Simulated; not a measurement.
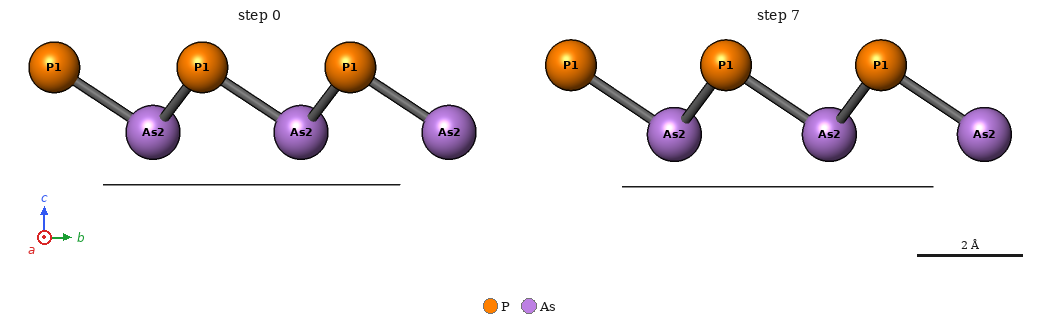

The structure of a slab of composition AsP (coarse preliminary run) before (left) and after (right) a relaxation, at one scale.

The picture is a ball-and-stick view of the 2 × 2 repeat of the cell, outlined in the plane, without the vacuum, seen along the a axis.

Theory: DFT PBE+D3(BJ), scalar-relativistic, plane waves, PAW.

The input:
```yaml
crystal:
  lattice:
    - [3.269197608, 0.0, 0.0]
    - [-1.634598804, 2.8312081785, 0.0]
    - [0.0, 0.0, 28.0]
  atoms:
    - { symbol: P, position: [0.3333333333, 0.6666666667, 0.5221964286] }
    - { symbol: As, position: [0.6666666667, 0.3333333333, 0.4778035714] }
  periodic: [true, true, false]
basis:
  ecutwfc: 420
kpoints:
  mp_grid: { grid: [9, 9, 1] }
hamiltonian:
  xc: pbe
  dispersion: d3bj
scf:
  occupations: { method: gaussian, width: 0.1 }
output:
  forces: true
  stress: true
  eigenvalues: true
relax:
  adjacent_minimum: "off"
  f_tol: 0.05
  max_steps: 80
  cell: { stress_2d_tol: 0.02 }
```

What changed between the two?

Answer. The largest moves relative to the cell and the layer's centre, 0.040 Å, are those of P1 and As2. P1 goes along the normal (+c). Largest moves by element: P 0.040 Å, As 0.040 Å. In the plane the drawn cell goes a 6.538 → 6.847 Å (+4.7 %), b 6.538 → 6.847 Å (+4.7 %). Near-neighbour distances that change, for instance: P1–As2 2.260 → 2.379 Å. The energy falls by 0.234 eV per cell of the calculation in 5 accepted moves (7 points after the start). The largest force component goes from 2.1 to 0.00033 eV/Å. At 2 points the geometry stayed and the basis and grid were re-selected for the new cell (energy shift of 1.1 meV per cell of the calculation at most each time). The run took about 40 core-seconds on a shared host.
